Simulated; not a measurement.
# How the lattice of Ta₂C takes up heat

A single layer of Ta₂C with a hexagonal cell, 2.4 Å from its lowest to its highest nuclei, a = 3.038 Å in the plane. The phonons behind the curve were computed with LDA by linear response on a 6 × 6 × 1 mesh of wavevectors (a plane-wave cutoff of 420 eV and 18 × 18 × 1 k-points).

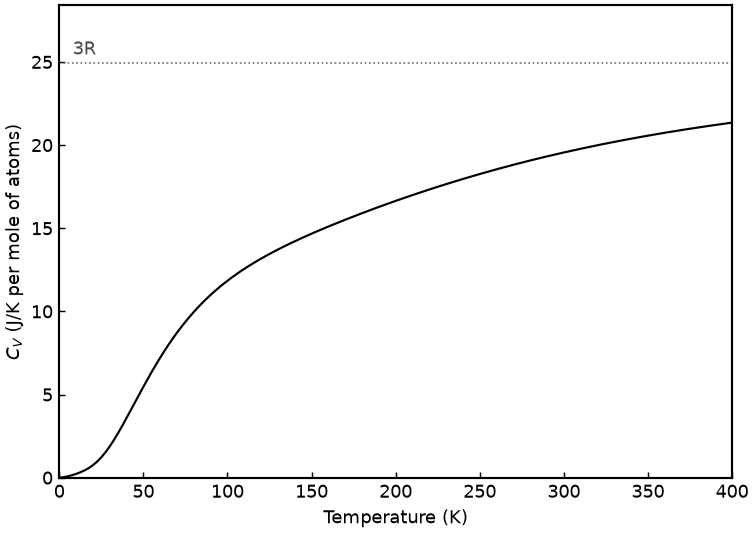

At 300 K the heat capacity is 19.6 J/K per mole of atoms, 78 % of the classical 3R = 24.9. Half of 3R is reached at 109 K. The highest phonon frequency is 731 cm⁻¹, which corresponds to 1052 K: far below that temperature the stiffest modes are hardly excited. The calculation is harmonic and at constant volume, so a measured heat capacity at constant pressure lies somewhat higher at high temperature.

Run time: 9.9 min on 8 threads of Arm Neoverse V2, shared host (DFPT phonons, LDA, Ta2C, 3 atoms, k-mesh 18×18×1, cutoff 420 eV, q-mesh 6×6×1).
